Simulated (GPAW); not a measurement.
**Geometry or basis: what sets the conductance of a Pb chain with a Si atom on top of one atom**

How well does a Pb chain with a Si atom on top of one atom conduct once its atoms have relaxed, and how much do cheaper levels lose?

Calculated with GPAW 26.7.0; GPAW LCAO, PAW setups; relaxation of the junction within the symmetry of its start, lead ends held, in the first sound run; inputs show where later runs differ.

## 1. Starting point

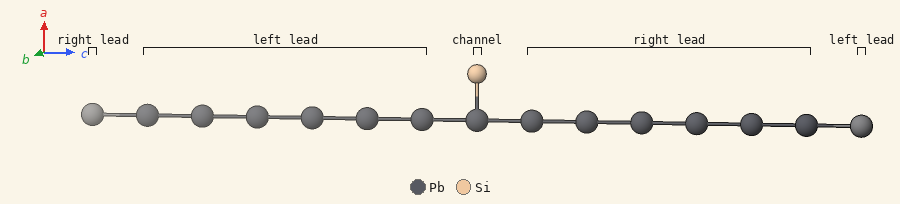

The cell as given, from the side, with the c axis across the page (lead dark grey, silicon light orange). Some periodic images of atoms are drawn too.

The cell holds 14 atoms: 13 Pb and 1 Si. Cell: a = 9.000 Å, b = 9.000 Å, c = 37.700 Å, α = 90.0°, β = 90.0°, γ = 90.0°. Regions: left lead, 6 atoms (6 Pb); channel, 2 atoms (1 Pb and 1 Si); right lead, 6 atoms (6 Pb). Vacuum lies along a and b. The structure is stacked along c, and the current runs across the ab planes.

## 2. Relaxation

Transmission follows bond lengths closely, so the atoms between the held lead ends are relaxed first, within whatever symmetry the start has.

run.py reads:

```python
import json
from ase import Atoms
from ase.constraints import FixAtoms
from ase.optimize import BFGS
from gpaw import GPAW, FermiDirac

device = Atoms(
    ['Pb', 'Pb', 'Pb', 'Pb', 'Pb', 'Pb', 'Pb', 'Si', 'Pb', 'Pb', 'Pb', 'Pb', 'Pb', 'Pb'],
    positions=[
        [4.50000, 4.50000, 1.45000],
        [4.50000, 4.50000, 4.35000],
        [4.50000, 4.50000, 7.25000],
        [4.50000, 4.50000, 10.15000],
        [4.50000, 4.50000, 13.05000],
        [4.50000, 4.50000, 15.95000],
        [4.50000, 4.50000, 18.85000],
        [6.91130, 4.50000, 18.85000],
        [4.50000, 4.50000, 21.75000],
        [4.50000, 4.50000, 24.65000],
        [4.50000, 4.50000, 27.55000],
        [4.50000, 4.50000, 30.45000],
        [4.50000, 4.50000, 33.35000],
        [4.50000, 4.50000, 36.25000]],
    cell=[[9.0, 0.0, 0.0], [0.0, 9.0, 0.0], [0.0, 0.0, 37.7]],
    pbc=True)

device.set_constraint(FixAtoms([0, 1, 2, 3, 4, 9, 10, 11, 12, 13]))
device.calc = GPAW(mode='lcao', basis='dzp', xc='PBE', h=0.18,
                   kpts={'size': (1, 1, 2), 'gamma': True},
                   symmetry={'tolerance': 1e-3, 'extra_ids': [1, 1, 1, 1, 1, 0, 0, 0, 0, 1, 1, 1, 1, 1]},
                   occupations=FermiDirac(0.1), maxiter=250,
                   mixer=dict(beta=0.1, nmaxold=8, weight=100.0),
                   convergence=dict(density=0.0001), txt='relax.txt')
path = []
opt = BFGS(device, maxstep=0.15)
opt.attach(lambda: path.append((device.get_potential_energy(), device.positions.tolist(), device.get_forces().tolist())))
relaxed = bool(opt.run(fmax=0.05, steps=50))
json.dump(dict(relaxed=relaxed, path=path, positions=device.positions.tolist(), moments=device.get_magnetic_moments().tolist(),
               forces=device.get_forces(apply_constraint=False).tolist()), open('result.json', 'w'))
```

Command:

```console
OMP_NUM_THREADS=1 OPENBLAS_NUM_THREADS=1 python run.py
```

Output:

```text
Step          Energy          fmax
BFGS:    0      -29.583416        2.375280
BFGS:    1      -29.697051        1.687298
BFGS:    2      -29.819711        0.673579
BFGS:    3      -29.842807        0.391530
BFGS:    4      -29.860344        0.590111
BFGS:    5      -29.888468        0.859770
BFGS:    6      -29.964236        1.243180
BFGS:    7      -30.046768        1.486259
BFGS:    8      -30.125101        1.636023
BFGS:    9      -30.188356        1.729973
BFGS:   10      -30.230292        1.798046
BFGS:   11      -30.261523        1.817070
BFGS:   12      -30.312206        1.826673
BFGS:   13      -30.509093        1.772925
BFGS:   14      -30.759070        1.564363
BFGS:   15      -31.040584        1.594921
BFGS:   16      -31.365898        1.354825
BFGS:   17      -31.603848        0.536642
BFGS:   18      -31.621196        0.367011
BFGS:   19      -31.632095        0.183402
BFGS:   20      -31.632997        0.178610
BFGS:   21      -31.625725        0.421989
BFGS:   22      -31.637082        0.116655
BFGS:   23      -31.638972        0.113666
BFGS:   24      -31.634934        0.180804
BFGS:   25      -31.641820        0.023029
```

The job ended after 17 min (1 thread of Arm Neoverse V2, shared host; peak memory 1.7 GiB).

Relaxation path (22 of 26):

```csv
step,energy less that of the first step (eV),largest force (eV/Å)
1,0.0000,2.3753
2,-0.1140,1.6873
3,-0.2370,0.6736
5,-0.2777,0.5901
6,-0.3062,0.8598
7,-0.3836,1.2432
8,-0.4672,1.4863
9,-0.5436,1.6360
11,-0.6375,1.7980
12,-0.6657,1.8171
13,-0.7159,1.8267
14,-0.9144,1.7729
15,-1.1652,1.5644
16,-1.4474,1.5949
18,-2.0117,0.5366
19,-2.0289,0.3670
20,-2.0401,0.1834
21,-2.0410,0.1786
22,-2.0332,0.4220
24,-2.0465,0.1137
25,-2.0413,0.1808
26,-2.0488,0.0230
```

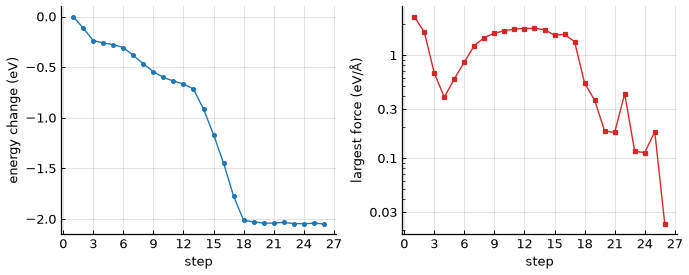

Energy and largest force along the relaxation.

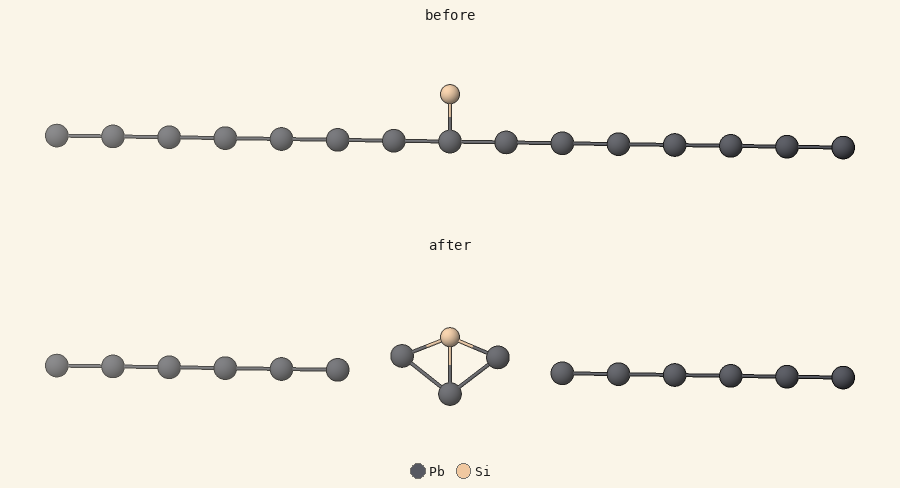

The structure before and after the relaxation, drawn at the same scale.

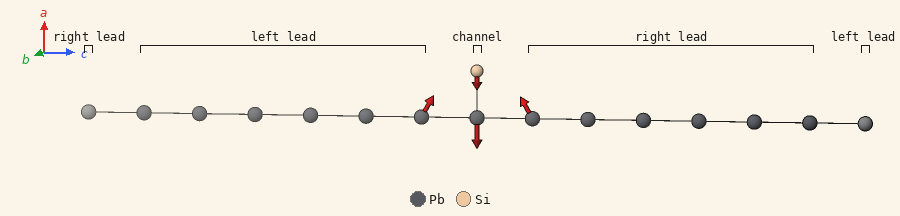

Displacements in the relaxation, exaggerated; the longest in the cell stands for 1.14 Å. Some periodic images of atoms are drawn too.

The atoms that moved most (Å):

```csv
atom,dx,dy,dz,length
Pb7,-1.142,0.000,0.000,1.142
Pb9,0.757,0.000,-0.427,0.869
Pb6,0.757,0.000,0.427,0.869
Si8,-0.663,0.000,0.000,0.663
```

The relaxation lowered the energy of the cell by 2.05 eV (energies extrapolated to zero smearing; the optimiser's log prints free energies). The largest force left on a free atom is 0.023 eV/Å.

## 3. Double-zeta polarised basis

The script solves lead and junction separately, takes H and S in the orbital basis, and joins semi-infinite leads through their self-energies; the dzp basis is the working standard.

This step: GPAW LCAO, PAW setups; Landauer transmission from Green's functions with principal layers (ASE), zero bias (GPAW 26.7.0).

run.py reads:

```python
import json
import numpy as np
from ase import Atoms
from ase.transport.calculators import TransportCalculator
from gpaw import GPAW, FermiDirac
from gpaw.lcao.tools import get_lcao_hamiltonian
from scipy.linalg import eigh

# The junction with lead layers at both ends, along the third cell vector
device = Atoms(
    ['Pb', 'Pb', 'Pb', 'Pb', 'Pb', 'Pb', 'Pb', 'Si', 'Pb', 'Pb', 'Pb', 'Pb', 'Pb', 'Pb'],
    positions=[
        [4.50000, 4.50000, 1.45000],
        [4.50000, 4.50000, 4.35000],
        [4.50000, 4.50000, 7.25000],
        [4.50000, 4.50000, 10.15000],
        [4.50000, 4.50000, 13.05000],
        [5.25682, 4.50000, 16.37677],
        [3.35752, 4.50000, 18.85000],
        [6.24843, 4.50000, 18.85000],
        [5.25682, 4.50000, 21.32323],
        [4.50000, 4.50000, 24.65000],
        [4.50000, 4.50000, 27.55000],
        [4.50000, 4.50000, 30.45000],
        [4.50000, 4.50000, 33.35000],
        [4.50000, 4.50000, 36.25000]],
    cell=[[9.0, 0.0, 0.0], [0.0, 9.0, 0.0], [0.0, 0.0, 37.7]],
    pbc=True)

# One principal layer of the lead: the first 3 atoms of the device
lead = Atoms(
    ['Pb', 'Pb', 'Pb'],
    positions=[
        [4.50000, 4.50000, 1.45000],
        [4.50000, 4.50000, 4.35000],
        [4.50000, 4.50000, 7.25000]],
    cell=[[9.0, 0.0, 0.0], [0.0, 9.0, 0.0], [0.0, 0.0, 8.7]],
    pbc=True)

settings = dict(mode='lcao', basis='dzp', xc='PBE', h=0.2,
                occupations=FermiDirac(0.1), maxiter=250,
                mixer=dict(beta=0.1, nmaxold=8, weight=100.0),
                convergence=dict(density=0.0001))
energies = np.arange(-2, 2 + 1e-9, 0.025)
eta = 0.0001
n1, n2 = 1, 1
# k and -k transmit alike, so half of the mesh across the current serves
mesh = [(i, j) for i in range(n1) for j in range(n2) if (i, j) <= (-i % n1, -j % n2)]
weights = np.array([1 if (i, j) == (-i % n1, -j % n2) else 2 for i, j in mesh]) / (n1 * n2)


def ground_state(atoms, size, txt):
    atoms.calc = GPAW(kpts={'size': size, 'gamma': True}, symmetry={'tolerance': 1e-3}, txt=txt, **settings)
    atoms.get_potential_energy()
    return atoms.calc.get_fermi_level()


def blocks(atoms, fermi, points, nz, cells):
    """H - E_F S and S between cell 0 and the cells above it, at each point across the current."""
    kz = np.arange(nz) / nz
    calc = atoms.calc.fixed_density(kpts=[(*k, z) for k in points for z in kz], symmetry='off', txt=None)
    H, S = get_lcao_hamiltonian(calc)
    H = (H - fermi * S).reshape(len(H), len(points), nz, *S.shape[1:])
    S = S.reshape(H.shape[1:])
    phases = [np.exp(-2j * np.pi * kz * R) / nz for R in cells]
    return [(np.einsum('skzij,z->ksij', H, p), np.einsum('kzij,z->kij', S, p)) for p in phases]


def pair(a, b):
    return np.block([[a, b], [b.T.conj(), a]])


def count_channels(h, s, cells, nk=240):
    """Half the number of times that the lead's bands cross each energy, unfolded to its shortest repeat."""
    b = len(h) // cells
    bands = []
    for k in (np.arange(nk + 1) + 0.5) / nk:
        hk, sk = h[:b, :b].copy(), s[:b, :b].copy()
        for R in range(1, cells):
            phase, block = np.exp(2j * np.pi * k * R), slice(R * b, (R + 1) * b)
            hk += h[:b, block] * phase + (h[:b, block] * phase).T.conj()
            sk += s[:b, block] * phase + (s[:b, block] * phase).T.conj()
        w, u = eigh(sk)
        x = u[:, w > 1e-5] / w[w > 1e-5]**0.5  # drop near-dependent combinations
        bands.append(np.r_[eigh(x.T.conj() @ hk @ x, eigvals_only=True), [1e9] * (w <= 1e-5).sum()])
    below = np.array(bands)[:, :, None] < energies
    return (below[1:] != below[:-1]).sum((0, 1)) / 2


fermi_lead = ground_state(lead, (1, 1, 13), 'lead.txt')
fermi_device = ground_state(device, (1, 1, 2), 'device.txt')
T, channels, eigen, tail, misfit, shifts = [], [], [], 0.0, 0.0, []
for first in range(0, len(mesh), 566):
    points = [(i / n1, j / n2) for i, j in mesh[first:first + 566]]
    (H0k, S0k), (H1k, S1k), (H2k, _) = blocks(lead, fermi_lead, points, 5, range(3))
    [(Hk, Sk)] = blocks(device, fermi_device, points, 2, [0])
    tail = max(tail, abs(H2k).max())
    for H0, S0, H1, S1, H, S in zip(H0k, S0k, H1k, S1k, Hk, Sk):
        n = len(S0)
        # Shift the lead onto the potential of the device's first layer
        shift = ((H[:, 0, 0] - H0[:, 0, 0]) / S0[0, 0]).real.mean()
        shifts.append(shift)
        misfit = max(misfit, abs(H[:, :n, :n] - H0 - shift * S0).max())
        Tk, Ck, Ek = [], [], []
        for s in range(len(H)):
            t = s % len(H0)  # a lead without moments serves both spins
            h1, s1 = pair(H0[t] + shift * S0, H1[t] + shift * S1), pair(S0, S1)
            leads = dict(h1=h1, s1=s1, energies=energies, eta=eta, eta1=eta, eta2=eta)
            calc = TransportCalculator(h=H[s], s=S, eigenchannels=3, **leads)
            Tk.append(calc.get_transmission())
            Ek.append(np.sort(calc.eigenchannels_ne, axis=0)[::-1])
            Ck.append(count_channels(h1, s1, 6))
        T.append(Tk)
        channels.append(Ck)
        eigen.append(Ek)
T, channels = np.array(T), np.array(channels)
mean, open_channels = np.einsum('kse,k->se', T, weights), np.einsum('kse,k->se', channels, weights)

print(f'basis functions: device {len(S)}, principal layer {n}')
print(f'Fermi level: lead {fermi_lead:.4f} eV, device {fermi_device:.4f} eV; lead shifted by {np.mean(shifts):.4f} eV')
print(f'largest coupling past the next layer {tail:.2e} eV, largest misfit of the first layer {misfit:.3f} eV')
print('  E-E_F (eV)   ' + 'T (one spin)  channels')
for e, t, c in zip(energies, mean.T, open_channels.T):
    print(f'{e:10.3f}  ', *[f'{x:11.4e}' for x in t], *[f'{x:9.4f}' for x in c])

kT = 8.617333e-5 * 300
fine = np.linspace(energies[0], energies[-1], 4001)
both = np.exp(np.interp(fine, energies, np.log(np.maximum(mean.sum(0) * 2 / len(mean), 1e-30))))
fermi = lambda mu: 1 / (1 + np.exp(np.clip((fine - mu) / kT, -200, 200)))
slope = fermi(0) * (1 - fermi(0)) / kT
G = np.trapezoid(both * slope, fine) / 2
seebeck = -np.trapezoid(both * slope * fine, fine) / (2 * G * 300) * 1e6
print(f'conductance at 300 K: {G:.5g} G0 a cell; thermopower {seebeck:.4g} uV/K')
bias = [0.1, 0.2, 0.5, 1.0, 1.5, 2.0]
current = [38.74 * np.trapezoid(both * (fermi(V / 2) - fermi(-V / 2)), fine) for V in bias]
for V, I in zip(bias, current):
    print(f'current from the zero-bias T(E) at {V} V: {I:.5g} uA')
zero = abs(energies).argmin()
json.dump(dict(energies=energies.tolist(), T=mean.tolist(), channels=open_channels.tolist(), G=G, seebeck=seebeck,
               bias=bias, current=current, tail=tail, misfit=misfit, shift=np.mean(shifts), n_device=len(S), n_lead=n,
               fermi=[fermi_lead, fermi_device], energy=device.get_potential_energy(),
               moments=device.get_magnetic_moments().tolist(), mesh=mesh, weights=weights.tolist(),
               T_k=T[:, :, zero].tolist(), eigen=np.array(eigen[0]).tolist()), open('result.json', 'w'))
```

Output:

```text
basis functions: device 312, principal layer 69
Fermi level: lead -2.5493 eV, device -2.4260 eV; lead shifted by 0.0148 eV
largest coupling past the next layer 2.76e-08 eV, largest misfit of the first layer 0.052 eV
  E-E_F (eV)   T (one spin)  [channel counts left out]
    -2.000    8.2694e-01
    -1.975    8.5222e-01
    -1.950    8.7517e-01
    -1.925    8.9586e-01
    -1.900    9.1433e-01
    -1.875    9.3068e-01
    -1.850    9.4498e-01
    -1.825    9.5732e-01
    -1.800    9.6780e-01
    -1.775    9.7654e-01
    -1.750    9.8364e-01
    -1.725    9.8922e-01
    -1.700    9.9340e-01
    -1.675    9.9632e-01
    -1.650    9.9811e-01
    -1.625    9.9891e-01
[...]
1.825    1.3481e+00
     1.850    1.3502e+00
     1.875    1.3574e+00
     1.900    1.3696e+00
     1.925    1.3866e+00
     1.950    1.4081e+00
     1.975    1.4336e+00
     2.000    1.4624e+00
conductance at 300 K: 0.98926 G0 a cell; thermopower -6.358 uV/K
current from the zero-bias T(E) at 0.1 V: 7.6697 uA
current from the zero-bias T(E) at 0.2 V: 15.358 uA
current from the zero-bias T(E) at 0.5 V: 38.528 uA
current from the zero-bias T(E) at 1.0 V: 79.238 uA
current from the zero-bias T(E) at 1.5 V: 116.7 uA
current from the zero-bias T(E) at 2.0 V: 147.88 uA
```

Elapsed: 60 s, on 1 thread; peak memory 1.2 GiB.

Numbers from this step:

```yaml
conductance: 0.9893 G₀
thermopower: -6.358 μV/K
largest_coupling_past_the_next_principal_layer: 2.76e-8 eV
largest_misfit_of_the_first_principal_layer: 0.05190 eV
shift_that_aligns_the_lead: 0.01477 eV
basis_functions_of_the_junction: 312
basis_functions_of_a_principal_layer: 69
transmission_at_the_fermi_level_one_spin: 0.9876
```

One spin. Table of transmission, zone mean by energy, zero at the Fermi level:

```csv
energy (eV),"transmission, zone mean"
-2.0000,0.827
-1.7500,0.984
-1.6250,0.999
-1.5000,0.993
-1.2500,0.998
-1.0000,0.200
-0.9500,0.967
-0.7500,0.490
-0.5000,0.550
-0.2500,0.746
0.0000,0.988
0.2500,1.27
0.5000,1.60
0.7500,1.22
1.0000,1.12
1.2500,1.52
1.5000,1.62
1.7500,1.37
2.0000,1.46
```

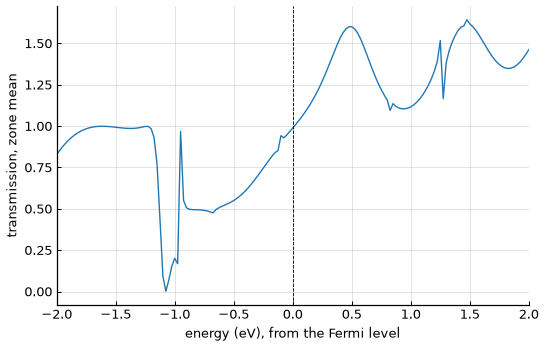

Transmission, zone mean against energy.

Not self-consistent under bias; the bias window is split evenly. The current through one cell, from the zero-bias transmission by bias:

```csv
bias (V),"current through one cell, from the zero-bias transmission (μA)"
0.100,7.67
0.200,15.4
0.500,38.5
1.000,79.2
1.500,117
2.000,148
```

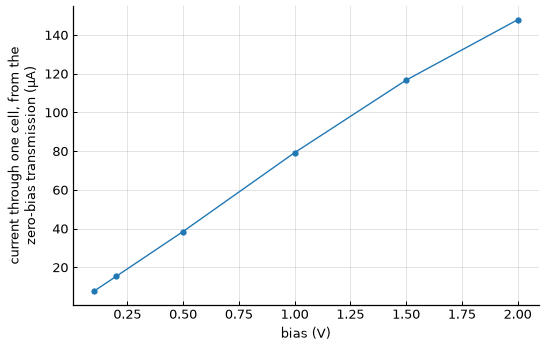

Current through one cell, from the zero-bias transmission against bias.

Transmission of the three most open eigenchannels against energy, zero at the Fermi level:

```csv
energy (eV),channel 1,channel 2,channel 3
-2.000,0.827,0,0
-1.800,0.968,0,0
-1.600,0.999,0,0
-1.400,0.986,0,0
-1.200,0.985,0,0
-1.000,0.200,0,0
-0.800,0.494,1.4e-12,0
-0.600,0.478,0.0217,0.0157
-0.400,0.483,0.0768,0.0491
-0.200,0.501,0.213,0.0813
0.000,0.515,0.377,0.0951
0.200,0.589,0.515,0.0928
0.400,0.927,0.511,0.0909
0.600,0.871,0.515,0.0986
0.800,0.531,0.503,0.124
1.000,0.603,0.338,0.175
1.200,0.765,0.315,0.252
1.400,0.990,0.321,0.266
1.600,0.821,0.366,0.338
1.800,0.479,0.475,0.397
2.000,0.764,0.422,0.277
```

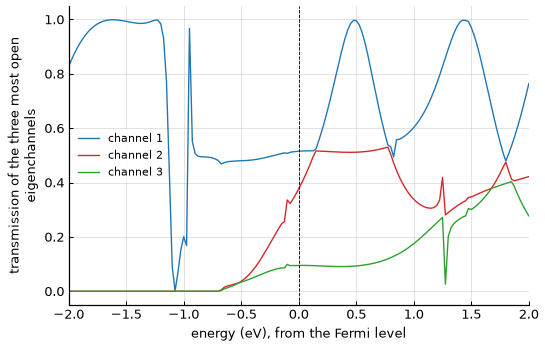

Transmission of the three most open eigenchannels, plotted against energy.

Couplings past the next layer reach 2.8e-8 eV, small enough to drop; the matrix elements of the cell's first layer differ from the bulk lead's by up to 0.052 eV. That layer keeps its own values in the calculation, and only beyond it is the lead taken as perfect. The Fermi levels of lead and junction count from different zeros of potential, one for each periodic cell; with both set to zero, the small remaining shift is what aligns them. Without spin-orbit coupling, which is large for these atoms, channel counts and T are those of the scalar-relativistic bands. By hand: G = 0.9893 × 77.48 μS = 76.6 μS, a resistance of 13.0 kΩ; at 0.1 V a linear junction would pass 7.66 μA, and the integral over the bias window gives 7.67 μA. Mott's formula, S = -(π²/3)(k_B²T/e) d ln T/dE, has the prefactor 7.33 μV/K·eV at 300 K; T = 0.9665 at -0.025 eV and 1.009 at 0.025 eV give a slope of 0.866 per eV and S = -6.35 μV/K, beside -6.36 μV/K from the thermal integral, which interpolates the same grid.

(Part 1 of 3 ends here.)

[Logs are printed without paths, hosts, clocks, repeated set-up lines and the standing remarks that a program may print on its own settings, such as how far it seeks lower states.]

[Hosts, paths, dates, database ids (printed as entryN), source tags and the programs' standing remarks are cut or masked in the printed files.]
